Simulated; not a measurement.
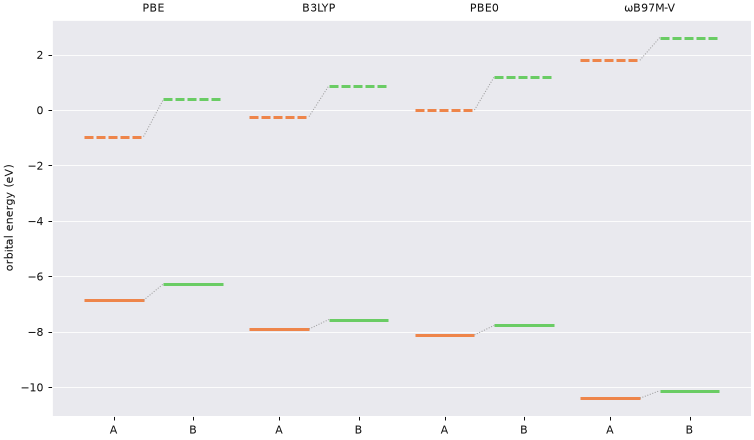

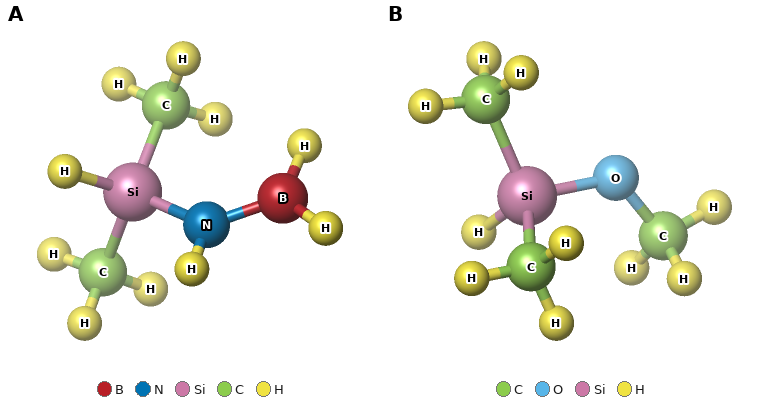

One change: A, C₂H₁₀BNSi (SMILES BN[SiH](C)C), becomes B, C₃H₁₀OSi (SMILES CO[SiH](C)C). BNH₃ (bound through N) on Si is replaced by CH₃O (bound through O). HOMO (solid) and LUMO (dashed) computed in def2-TZVPP at PBE0-D4/def2-TZVP geometries, both minima by their frequencies, gas phase. Empty levels above zero depend strongly on the basis.

**What does the change do to HOMO and LUMO?**

PBE: the HOMO rises by 0.59 eV, the LUMO rises by 1.34 eV, and the separation goes from 5.91 to 6.66 eV. B3LYP: the HOMO rises by 0.34 eV, the LUMO rises by 1.12 eV, and the separation goes from 7.67 to 8.44 eV. PBE0: the HOMO rises by 0.35 eV, the LUMO rises by 1.20 eV, and the separation goes from 8.11 to 8.97 eV. ωB97M-V: the HOMO rises by 0.27 eV, the LUMO rises by 0.82 eV, and the separation goes from 12.19 to 12.74 eV.

**Do the functionals agree on the effect?**

They agree on the direction for both levels; the HOMO shift lies between 0.27 and 0.59 eV and the LUMO shift between 0.82 and 1.34 eV, while the separations themselves differ by up to 6.3 eV between functionals.

Note: one conformer of each flexible molecule.
